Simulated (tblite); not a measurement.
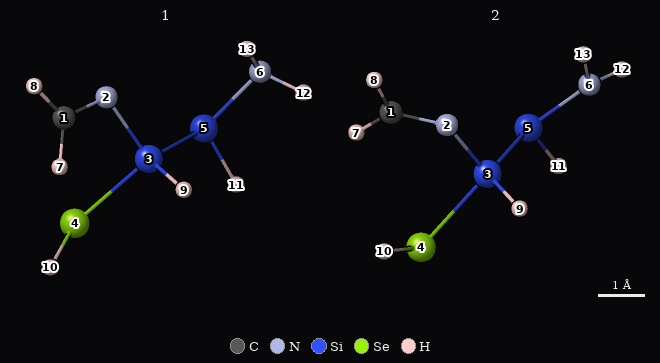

Two geometries of CH₇N₂SeSi₂ (multiplicity 2), drawn at one scale. One is the start of a relaxation, the other its converged end. The picture is a ball-and-stick view, seen at a tilt.

All numbers below come from GFN2-xTB geometry optimisation, gas phase (tblite 0.8.0). 

Q: Which geometry has the lower energy?

A: Structure 2 is the relaxed one. After 118 geometry steps the energy has fallen by 25.1 kcal/mol. H7 moves most after the best rigid fit: 1.40 Å. Largest moves by element: H 1.40 Å, N 0.83 Å, Se 0.65 Å, Si 0.47 Å, C 0.25 Å. Some distances before and after: Se4–H10 1.525 → 1.427 Å, Si3–Si5 2.200 → 2.297 Å, N2–Si3 1.804 → 1.718 Å, Si3–Se4 2.290 → 2.359 Å. Bond angles that change, for instance: C1–N2–Si3 111.9° → 131.3°, Si3–Se4–H10 112.4° → 93.1°, Si5–Si3–H9 114.4° → 128.5°. Among other motions, groups turn about N2–Si3 by about 65°, Si3–Se4 by about 45°.

The GFN2-xTB geometry optimisation behind this (13 atoms in its input) took 1.5 s of wall time on one thread of Arm Neoverse N1, with a peak memory of 0.18 GiB. The host was shared with other jobs, which can slow a run.
